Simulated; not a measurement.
# Geometry relaxation, with input and output: NbHg2P3 (part 1 of 3)

NbHg2P3 (P6/mmm, 6 atoms in the cell), computed with DFT, r2SCAN+rVV10, plane waves, PAW, no spin polarisation.

The structure was built on a prototype by a generator; it need not be a known phase. The geometry comes from this level: PBEsol. Figures and captions count atoms from 1; the log counts them from 0 in places.

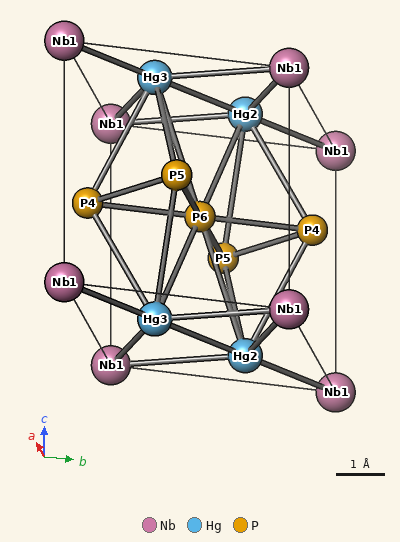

Figure 1. The input geometry (ball-and-stick view of the cell of the calculation, seen at an oblique angle; atoms are numbered from 1 in the order of the input). An atom can appear more than once, as a periodic image. Near neighbours in the periodic cell (some may lie outside the picture): Nb has 6 Hg at 2.86 Å; Hg has 3 Hg at 2.86 Å, 3 Nb at 2.86 Å and 6 P at 3.06 Å; P has 4 Hg at 3.06 Å and 4 P at 2.48 Å.

The input:
```yaml
crystal:
  lattice:
    - [4.954148289, -2.0e-09, 0.0]
    - [-2.4770741427, 4.2904182734, 0.0]
    - [0.0, 0.0, 5.3997893537]
  atoms:
    - { symbol: Nb, position: [0.0, 0.0, 0.0] }
    - { symbol: Hg, position: [0.3333333333, 0.6666666667, 0.0] }
    - { symbol: Hg, position: [0.6666666667, 0.3333333333, 0.0] }
    - { symbol: P, position: [0.5, 0.0, 0.5] }
    - { symbol: P, position: [0.0, 0.5, 0.5] }
    - { symbol: P, position: [0.5, 0.5, 0.5] }
kpoints:
  mp_grid: { grid: [6, 6, 4] }
hamiltonian:
  xc: r2scan
  dispersion: rvv10
scf:
  occupations: { method: fermi_dirac, width: 0.03 }
relax:
  f_tol: 0.01
  cell: {}
  max_steps: 120
output:
  write_density: true
  write_potential: true
  elf: true
  volumetric_format: npy
```

Run on 2 threads of Arm Neoverse V1, 24 GiB of memory available, shared host.

Run as:
```bash
dft run input.yaml --threads 2 --pin off --max-ram 2211MiB --backend cpu --events-out ev --progress --plain --runs-dir out
```

Log:
```
Engine: dft, aarch64-unknown-linux-gnu
Pseudopotentials: kind: paw
Pseudopotential: Nb, paw, valence charge 13, recommended cutoff 500 eV (meta_gga), Nb.paw
Pseudopotential: Hg, paw, valence charge 20, recommended cutoff 500 eV (meta_gga), Hg.paw
Pseudopotential: P, paw, valence charge 5, recommended cutoff 500 eV (meta_gga), P.paw
Functional definition: r2SCAN+rVV10
  parameter k0 = 0.174
  parameter k1 = 0.065
  parameter a1 = 4.9479
  exchange = r2scan_x(k0 = k0, k1 = k1, a1 = a1)
  correlation = r2scan_c + rvv10(11.95, 0.0093)
Crystal: 6 atoms, lattice volume = 114.775 Å³
Basis set: ecut = 500 eV, 2881 PW (Γ), exchange–correlation on 180×180×180 points (64 copies of the dense FFT grid, shifted against one another)
Bands: 41, of which v1, the nominal top of the filled ones, is band 34 counted from 1 (33 counted from 0)
Symmetry: 24 space group operations
Space group: P6/mmm (ITA 191), of the structure as read, at distance tolerance 4.9e-5 Å
k-points: 21 of 144
Non-local potential: Nb, projectors of the file, l = 0: 3, l = 1: 2, l = 2: 2, l = 3: 1
Non-local potential: Hg, projectors of the file, l = 0: 3, l = 1: 2, l = 2: 2, l = 3: 1
Non-local potential: P, projectors of the file, l = 0: 2, l = 1: 2, l = 2: 2
PAW form: soft (Blöchl's): semilocal exchange-correlation on the pseudo side does not see the compensation charge
rVV10 density: all electrons in the spheres
PAW frozen core: Nb, regenerated for the run's functional (the file was generated under x = pbe(κ = 0.804, μ = 0.2195149727645171), c = pbe(β = 0.06672455060314922))
PAW frozen core: Hg, regenerated for the run's functional (the file was generated under x = pbe(κ = 0.804, μ = 0.2195149727645171), c = pbe(β = 0.06672455060314922))
PAW frozen core: P, regenerated for the run's functional (the file was generated under x = pbe(κ = 0.804, μ = 0.2195149727645171), c = pbe(β = 0.06672455060314922))
PAW one-centre angular grid: Nb, 590 points (default); XC on 160 Gauss nodes
PAW one-centre angular grid: Hg, 590 points (default); XC on 160 Gauss nodes
PAW one-centre angular grid: P, 302 points (default); XC on 160 Gauss nodes
Initial density: superposition of atomic densities (neutral atoms: chi_scale 0, normalization atom), corrected by the library's trained network
Initial wavefunctions: pseudopotential atomic-orbital guess
Functional: x = r2scan, c = r2scan + rvv10(b = 11.95, C = 0.0093); τ floored in thin density (d = 2e-4 eV/Å³)
SCF iter   1: F=—  HF=-34481.553796 eV  |F-HF|=—  |Δ(HF+E_count)|=         —  Δρ=1.85e-2  dr2=1.24e0  dr2_τ=7.09e-2  ethr=1.77e-3  ⟨swp⟩=7.6  Hψ=3567  notcnv=0
preconditioner: auto → Kerker (q_TF=auto, 2.500 Å⁻¹)  [metal: Δε(μ)=0.011 eV  Ē_g=8.291 eV  σ=0.030 eV  W_gap=0.09  n_scr=22 (ndim 8)  ℏωp=23.0 eV  f_vac=0.002  D(μ)=7.65/eV (n_scr^D=82)]
SCF iter   2: F=—  HF=-34481.546709 eV  |F-HF|=—  |Δ(HF+E_count)|=   7.09e-3  Δρ=1.82e-2  dr2=1.21e0  dr2_τ=1.31e-1  ethr=1.77e-3  ⟨swp⟩=2.0  Hψ=1161  notcnv=0  defer=12
SCF iter   3: F=—  HF=-34481.501418 eV  |F-HF|=—  |Δ(HF+E_count)|=   4.53e-2  Δρ=5.81e-3  dr2=8.48e-2  dr2_τ=3.17e-3  ethr=1.77e-3  ⟨swp⟩=2.0  Hψ=941  notcnv=0  defer=12
SCF iter   4: F=—  HF=-34481.497696 eV  |F-HF|=—  |Δ(HF+E_count)|=   3.72e-3  Δρ=2.77e-3  dr2=2.18e-2  dr2_τ=1.09e-3  ethr=1.25e-4  ⟨swp⟩=2.6  Hψ=1175  notcnv=0  defer=16
SCF iter   5: F=—  HF=-34481.497183 eV  |F-HF|=—  |Δ(HF+E_count)|=   5.13e-4  Δρ=6.99e-4  dr2=9.02e-4  dr2_τ=8.10e-5  ethr=3.20e-5  ⟨swp⟩=1.6  Hψ=891  notcnv=0  defer=16
SCF iter   6: F=—  HF=-34481.497240 eV  |F-HF|=—  |Δ(HF+E_count)|=   5.68e-5  Δρ=3.78e-4  dr2=6.61e-4  dr2_τ=1.71e-5  ethr=1.33e-6  ⟨swp⟩=2.0  Hψ=1002  notcnv=0  defer=16
SCF iter   7: F=—  HF=-34481.497250 eV  |F-HF|=—  |Δ(HF+E_count)|=   9.36e-6  Δρ=8.84e-5  dr2=2.25e-5  dr2_τ=1.71e-6  ethr=9.72e-7  ⟨swp⟩=1.4  Hψ=856  notcnv=0  defer=16
SCF iter   8: F=—  HF=-34481.497342 eV  |F-HF|=—  |Δ(HF+E_count)|=   9.25e-5  Δρ=4.01e-5  dr2=5.29e-6  dr2_τ=9.70e-8  ethr=3.31e-8  ⟨swp⟩=2.0  Hψ=955  notcnv=0  defer=16
SCF iter   9: F=-34481.497342 eV  HF=-34481.497342 eV  |F-HF|=4.72e-8  |Δ(HF+E_count)|=   1.29e-7  Δρ=6.43e-6  dr2=8.40e-8  dr2_τ=1.51e-9  ethr=1.47e-10  ⟨swp⟩=8.9  Hψ=5913  notcnv=0
SCF 1 converged in 9 iterations: F = -34481.497342 eV  dr2 = 8.40e-8
  greatest PAW one-centre occupation: 1.001 electrons in one spin orbital (limit 2), on the Hg atom at site 2 (counted from 0), in its partial waves of l = 0
relax step   1: F+E_penalty+E_count = -34481.49734190 eV  Δ(F+E_penalty+E_count) = +0.000e0 eV  max|allowed force component| = 4.973e-17 eV/Å  Δτ_max = 0.0000 Å  P = +2.158 GPa  Ω = 114.775 Å³  (9 SCF iters, dr2 threshold 1.00e-7 eV, accepted)
Crystal: 6 atoms, lattice volume = 121.581 Å³
Basis set: ecut = 500 eV, 3063 PW (Γ), exchange–correlation on 180×180×180 points (64 copies of the dense FFT grid, shifted against one another)
rVV10 density: all electrons in the spheres
Initial density: handed on by an earlier stage of this run
Initial wavefunctions: those handed on with the density
iter 1 solved again at ethr=2.46e-4 eV; its pass at ethr=3.10e-3 eV (dr2=1.67e-1 eV) is discarded
SCF iter   1: F=—  HF=-34481.138437 eV  |F-HF|=—  |Δ(HF+E_count)|=         —  Δρ=7.58e-3  dr2=1.71e-1  dr2_τ=3.38e-1  ethr=2.46e-4  ⟨swp⟩=1.9  Hψ=4421  notcnv=0
preconditioner: auto → Kerker (q_TF=auto, 2.476 Å⁻¹)  [metal: Δε(μ)=0.033 eV  Ē_g=7.942 eV  σ=0.030 eV  W_gap=0.26  n_scr=22 (ndim 8)  ℏωp=22.3 eV  f_vac=0.004  D(μ)=6.90/eV (n_scr^D=70)]
SCF iter   2: F=—  HF=-34481.529624 eV  |F-HF|=—  |Δ(HF+E_count)|=   3.91e-1  Δρ=4.10e-3  dr2=4.15e-2  dr2_τ=5.13e-3  ethr=2.46e-4  ⟨swp⟩=2.5  Hψ=1611  notcnv=0
SCF iter   3: F=—  HF=-34481.526807 eV  |F-HF|=—  |Δ(HF+E_count)|=   2.82e-3  Δρ=3.20e-3  dr2=5.61e-2  dr2_τ=2.56e-3  ethr=6.10e-5  ⟨swp⟩=2.4  Hψ=1142  notcnv=0  defer=1
SCF iter   4: F=—  HF=-34481.524304 eV  |F-HF|=—  |Δ(HF+E_count)|=   2.50e-3  Δρ=2.23e-3  dr2=1.71e-2  dr2_τ=1.03e-3  ethr=6.10e-5  ⟨swp⟩=1.6  Hψ=921  notcnv=0  defer=1
SCF iter   5: F=—  HF=-34481.523444 eV  |F-HF|=—  |Δ(HF+E_count)|=   8.60e-4  Δρ=7.65e-4  dr2=1.43e-3  dr2_τ=1.67e-5  ethr=2.52e-5  ⟨swp⟩=1.2  Hψ=911  notcnv=0  defer=1
SCF iter   6: F=—  HF=-34481.523461 eV  |F-HF|=—  |Δ(HF+E_count)|=   1.74e-5  Δρ=3.27e-4  dr2=3.26e-4  dr2_τ=4.45e-6  ethr=2.10e-6  ⟨swp⟩=2.0  Hψ=966  notcnv=0  defer=1
SCF iter   7: F=—  HF=-34481.523546 eV  |F-HF|=—  |Δ(HF+E_count)|=   8.51e-5  Δρ=8.24e-5  dr2=2.12e-5  dr2_τ=6.39e-7  ethr=4.80e-7  ⟨swp⟩=2.3  Hψ=1160  notcnv=0  defer=1
SCF iter   8: F=—  HF=-34481.523545 eV  |F-HF|=—  |Δ(HF+E_count)|=   7.97e-7  Δρ=3.09e-5  dr2=2.14e-6  dr2_τ=1.10e-7  ethr=3.12e-8  ⟨swp⟩=2.0  Hψ=1035  notcnv=0  defer=1
SCF iter   9: F=-34481.523546 eV  HF=-34481.523546 eV  |F-HF|=1.09e-8  |Δ(HF+E_count)|=   1.20e-7  Δρ=8.16e-6  dr2=9.03e-8  dr2_τ=4.45e-9  ethr=8.82e-10  ⟨swp⟩=10.0  Hψ=5565  notcnv=0
SCF 2 converged in 9 iterations: F = -34481.523546 eV  dr2 = 9.03e-8
relax step   2: F+E_penalty+E_count = -34481.52354557 eV  Δ(F+E_penalty+E_count) = -2.620e-2 eV  max|allowed force component| = 2.737e-17 eV/Å  Δτ_max = 0.0000 Å  P = -2.077 GPa  Ω = 121.581 Å³  energy of the carried Pulay correction = -2.056e-3 eV  (9 SCF iters, dr2 threshold 6.00e-7 eV, accepted)
Crystal: 6 atoms, lattice volume = 120.180 Å³
Basis set: ecut = 500 eV, 3039 PW (Γ), exchange–correlation on 180×180×180 points (64 copies of the dense FFT grid, shifted against one another)
rVV10 density: all electrons in the spheres
iter 1 solved again at ethr=1.88e-5 eV; its pass at ethr=3.10e-3 eV (dr2=1.28e-2 eV) is discarded
SCF iter   1: F=—  HF=-34481.526463 eV  |F-HF|=—  |Δ(HF+E_count)|=         —  Δρ=1.75e-3  dr2=1.31e-2  dr2_τ=1.17e-2  ethr=1.88e-5  ⟨swp⟩=2.0  Hψ=4022  notcnv=0
preconditioner: auto → Kerker (q_TF=auto, 2.481 Å⁻¹)  [metal: Δε(μ)=0.017 eV  Ē_g=7.940 eV  σ=0.030 eV  W_gap=0.14  n_scr=22 (ndim 8)  ℏωp=22.5 eV  f_vac=0.003  D(μ)=7.66/eV (n_scr^D=84)]
SCF iter   2: F=—  HF=-34481.541074 eV  |F-HF|=—  |Δ(HF+E_count)|=   1.46e-2  Δρ=2.77e-3  dr2=3.76e-2  dr2_τ=2.20e-3  ethr=1.88e-5  ⟨swp⟩=2.1  Hψ=1269  notcnv=0  recentre
SCF iter   3: F=—  HF=-34481.539649 eV  |F-HF|=—  |Δ(HF+E_count)|=   1.42e-3  Δρ=4.16e-4  dr2=4.34e-4  dr2_τ=7.95e-6  ethr=1.88e-5  ⟨swp⟩=1.4  Hψ=880  notcnv=0
SCF iter   4: F=—  HF=-34481.539700 eV  |F-HF|=—  |Δ(HF+E_count)|=   5.08e-5  Δρ=1.97e-4  dr2=8.32e-5  dr2_τ=3.63e-6  ethr=6.39e-7  ⟨swp⟩=2.0  Hψ=1018  notcnv=0
SCF iter   5: F=—  HF=-34481.539701 eV  |F-HF|=—  |Δ(HF+E_count)|=   9.60e-7  Δρ=6.45e-5  dr2=8.91e-6  dr2_τ=3.29e-7  ethr=1.22e-7  ⟨swp⟩=2.1  Hψ=1115  notcnv=0
SCF iter   6: F=—  HF=-34481.539703 eV  |F-HF|=—  |Δ(HF+E_count)|=   1.79e-6  Δρ=2.81e-5  dr2=4.04e-6  dr2_τ=9.85e-8  ethr=1.31e-8  ⟨swp⟩=2.8  Hψ=1419  notcnv=0
SCF iter   7: F=—  HF=-34481.539703 eV  |F-HF|=—  |Δ(HF+E_count)|=   1.09e-7  Δρ=1.22e-5  dr2=6.23e-7  dr2_τ=1.36e-8  ethr=5.94e-9  ⟨swp⟩=1.0  Hψ=862  notcnv=0
SCF iter   8: F=-34481.539703 eV  HF=-34481.539703 eV  |F-HF|=6.04e-8  |Δ(HF+E_count)|=   1.37e-8  Δρ=4.83e-6  dr2=8.24e-8  dr2_τ=9.45e-10  ethr=8.82e-10  ⟨swp⟩=9.1  Hψ=5205  notcnv=0
SCF 3 converged in 8 iterations: F = -34481.539703 eV  dr2 = 8.24e-8
relax step   3: F+E_penalty+E_count = -34481.53970278 eV  Δ(F+E_penalty+E_count) = -1.616e-2 eV  max|allowed force component| = 4.626e-18 eV/Å  Δτ_max = 0.0000 Å  P = -1.048 GPa  Ω = 120.180 Å³  energy of the carried Pulay correction = -1.606e-3 eV  (8 SCF iters, dr2 threshold 6.00e-7 eV, accepted)
Crystal: 6 atoms, lattice volume = 119.410 Å³
Basis set: ecut = 500 eV, 3015 PW (Γ), exchange–correlation on 180×180×180 points (64 copies of the dense FFT grid, shifted against one another)
rVV10 density: all electrons in the spheres
iter 1 solved again at ethr=1.27e-4 eV; its pass at ethr=3.10e-3 eV (dr2=8.62e-2 eV) is discarded
SCF iter   1: F=—  HF=-34481.525059 eV  |F-HF|=—  |Δ(HF+E_count)|=         —  Δρ=4.16e-3  dr2=8.76e-2  dr2_τ=4.83e-2  ethr=1.27e-4  ⟨swp⟩=2.0  Hψ=4255  notcnv=0
preconditioner: auto → Kerker (q_TF=auto, 2.484 Å⁻¹)  [metal: Δε(μ)=0.037 eV  Ē_g=8.032 eV  σ=0.030 eV  W_gap=0.29  n_scr=22 (ndim 8)  ℏωp=22.5 eV  f_vac=0.003  D(μ)=6.21/eV (n_scr^D=58)]
SCF iter   2: F=—  HF=-34481.565454 eV  |F-HF|=—  |Δ(HF+E_count)|=   4.04e-2  Δρ=4.04e-3  dr2=6.39e-2  dr2_τ=6.75e-3  ethr=1.27e-4  ⟨swp⟩=2.2  Hψ=1121  notcnv=0
SCF iter   3: F=—  HF=-34481.563124 eV  |F-HF|=—  |Δ(HF+E_count)|=   2.33e-3  Δρ=1.05e-3  dr2=2.91e-3  dr2_τ=1.58e-4  ethr=9.40e-5  ⟨swp⟩=2.0  Hψ=959  notcnv=0
SCF iter   4: F=—  HF=-34481.563093 eV  |F-HF|=—  |Δ(HF+E_count)|=   3.07e-5  Δρ=5.66e-4  dr2=5.76e-4  dr2_τ=5.25e-5  ethr=4.28e-6  ⟨swp⟩=1.8  Hψ=926  notcnv=0
SCF iter   5: F=—  HF=-34481.563200 eV  |F-HF|=—  |Δ(HF+E_count)|=   1.07e-4  Δρ=1.90e-4  dr2=7.95e-5  dr2_τ=2.28e-6  ethr=8.48e-7  ⟨swp⟩=2.0  Hψ=1391  notcnv=0
SCF iter   6: F=—  HF=-34481.563201 eV  |F-HF|=—  |Δ(HF+E_count)|=   2.91e-7  Δρ=6.14e-5  dr2=9.72e-6  dr2_τ=4.88e-7  ethr=1.17e-7  ⟨swp⟩=2.0  Hψ=975  notcnv=0
SCF iter   7: F=—  HF=-34481.563200 eV  |F-HF|=—  |Δ(HF+E_count)|=   3.09e-7  Δρ=2.44e-5  dr2=7.97e-7  dr2_τ=4.43e-8  ethr=1.43e-8  ⟨swp⟩=2.1  Hψ=1090  notcnv=0
SCF iter   8: F=-34481.563200 eV  HF=-34481.563201 eV  |F-HF|=1.36e-8  |Δ(HF+E_count)|=   1.50e-7  Δρ=9.98e-6  dr2=1.17e-7  dr2_τ=5.22e-9  ethr=8.82e-10  ⟨swp⟩=10.0  Hψ=5550  notcnv=0
SCF 4 converged in 8 iterations: F = -34481.563200 eV  dr2 = 1.17e-7
relax step   4: F+E_penalty+E_count = -34481.56320050 eV  Δ(F+E_penalty+E_count) = -2.350e-2 eV  max|allowed force component| = 2.043e-17 eV/Å  Δτ_max = 0.0000 Å  P = +0.357 GPa  Ω = 119.410 Å³  energy of the carried Pulay correction = -1.262e-3 eV  (8 SCF iters, dr2 threshold 6.00e-7 eV, accepted)
Crystal: 6 atoms, lattice volume = 120.609 Å³
rVV10 density: all electrons in the spheres
iter 1 solved again at ethr=2.44e-5 eV; its pass at ethr=3.10e-3 eV (dr2=1.66e-2 eV) is discarded
SCF iter   1: F=—  HF=-34481.536089 eV  |F-HF|=—  |Δ(HF+E_count)|=         —  Δρ=2.37e-3  dr2=1.71e-2  dr2_τ=3.02e-2  ethr=2.44e-5  ⟨swp⟩=2.0  Hψ=4381  notcnv=0
preconditioner: auto → Kerker (q_TF=auto, 2.480 Å⁻¹)  [metal: Δε(μ)=0.013 eV  Ē_g=8.026 eV  σ=0.030 eV  W_gap=0.11  n_scr=22 (ndim 8)  ℏωp=22.4 eV  f_vac=0.003  D(μ)=7.21/eV (n_scr^D=72)]
SCF iter   2: F=—  HF=-34481.569083 eV  |F-HF|=—  |Δ(HF+E_count)|=   3.30e-2  Δρ=1.10e-3  dr2=2.35e-3  dr2_τ=6.14e-4  ethr=2.44e-5  ⟨swp⟩=2.0  Hψ=1546  notcnv=0
SCF iter   3: F=—  HF=-34481.569107 eV  |F-HF|=—  |Δ(HF+E_count)|=   2.43e-5  Δρ=6.45e-4  dr2=1.51e-3  dr2_τ=6.80e-5  ethr=3.45e-6  ⟨swp⟩=1.9  Hψ=937  notcnv=0
SCF iter   4: F=—  HF=-34481.569060 eV  |F-HF|=—  |Δ(HF+E_count)|=   4.74e-5  Δρ=4.12e-4  dr2=4.28e-4  dr2_τ=3.59e-5  ethr=2.22e-6  ⟨swp⟩=1.1  Hψ=863  notcnv=0
SCF iter   5: F=—  HF=-34481.569109 eV  |F-HF|=—  |Δ(HF+E_count)|=   4.91e-5  Δρ=1.68e-4  dr2=7.12e-5  dr2_τ=7.76e-7  ethr=6.30e-7  ⟨swp⟩=2.0  Hψ=973  notcnv=0
SCF iter   6: F=—  HF=-34481.569106 eV  |F-HF|=—  |Δ(HF+E_count)|=   2.54e-6  Δρ=5.96e-5  dr2=1.11e-5  dr2_τ=1.53e-7  ethr=1.05e-7  ⟨swp⟩=2.1  Hψ=1019  notcnv=0
SCF iter   7: F=-34481.569106 eV  HF=-34481.569106 eV  |F-HF|=7.27e-8  |Δ(HF+E_count)|=   8.14e-7  Δρ=1.33e-5  dr2=3.14e-7  dr2_τ=2.76e-8  ethr=8.82e-10  ⟨swp⟩=9.1  Hψ=6426  notcnv=0
SCF 5 converged in 7 iterations: F = -34481.569106 eV  dr2 = 3.14e-7
relax step   5: F+E_penalty+E_count = -34481.56910559 eV  Δ(F+E_penalty+E_count) = -5.905e-3 eV  max|allowed force component| = 9.252e-18 eV/Å  Δτ_max = 0.0000 Å  P = +0.118 GPa  Ω = 120.609 Å³  energy of the carried Pulay correction = -1.566e-3 eV  (7 SCF iters, dr2 threshold 6.00e-7 eV, accepted)
```

The r2SCAN+rVV10 relaxation behind this (6 atoms in its input) took 1.8 min of wall time on 2 threads of Arm Neoverse V1. The machine was shared, so the time is rough. The program was a development build.
